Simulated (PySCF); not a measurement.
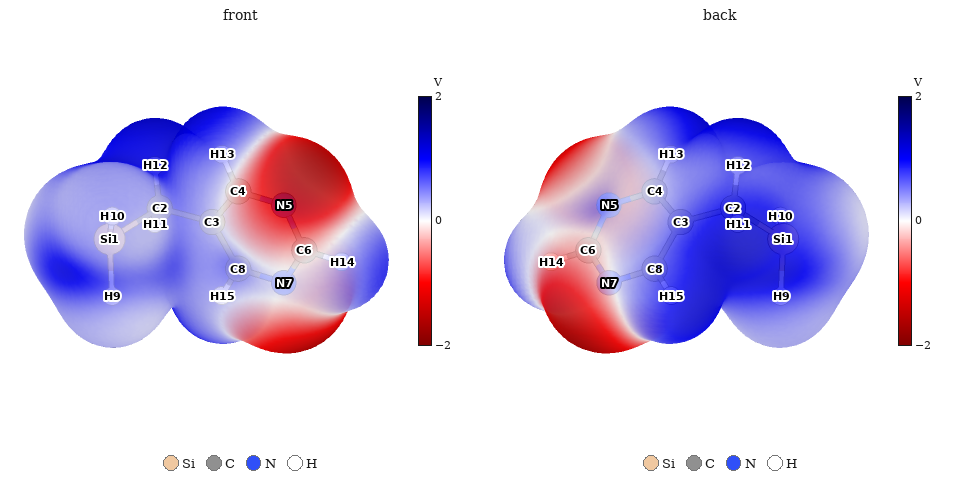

*C₅H₇N₂Si (SMILES [SiH2]Cc1cncnc1) (doublet). The electrostatic potential painted on the density surface at 0.002 e/bohr³, seen from the front and from behind; the colour scale runs from red (negative) to blue (positive).*

Geometry: GFN2-xTB.

Method: PySCF, UKS B3LYP, pcH-1 on C H N Si, non-relativistic, mean-field spin-orbit, GIAO.

```yaml
atoms:
  - { symbol: Si, position_ang: [2.5171, 0.4976, 0.0718] }
  - { symbol: C, position_ang: [1.3056, -0.8913, 0.5868] }
  - { symbol: C, position_ang: [-0.0398, -0.4141, 0.1938] }
  - { symbol: C, position_ang: [-0.8413, 0.3645, 1.0317] }
  - { symbol: N, position_ang: [-2.0125, 0.8457, 0.6586] }
  - { symbol: C, position_ang: [-2.4108, 0.5612, -0.5695] }
  - { symbol: N, position_ang: [-1.7478, -0.1635, -1.4544] }
  - { symbol: C, position_ang: [-0.5778, -0.6421, -1.0747] }
  - { symbol: H, position_ang: [2.5601, 0.6860, -1.3721] }
  - { symbol: H, position_ang: [2.2830, 1.7287, 0.8144] }
  - { symbol: H, position_ang: [1.5474, -1.8229, 0.0757] }
  - { symbol: H, position_ang: [1.3547, -1.0654, 1.6613] }
  - { symbol: H, position_ang: [-0.5284, 0.6035, 2.0419] }
  - { symbol: H, position_ang: [-3.3691, 0.9562, -0.8786] }
  - { symbol: H, position_ang: [-0.0448, -1.2361, -1.8086] }
```

Which sites attract a positive test charge, and which a negative one?

Answer. A positive charge is drawn to the negative regions and a negative charge to the positive ones. The most negative region (about −1.7 V) lies over N5 and N7, the most positive (about +1.3 V) over H11, H12 and H15.

The PySCF run behind this (15 atoms in its input) took 2.2 min of wall time on one thread of Arm Neoverse N1, with a peak memory of 0.98 GiB. The host was shared, so the time is rough.
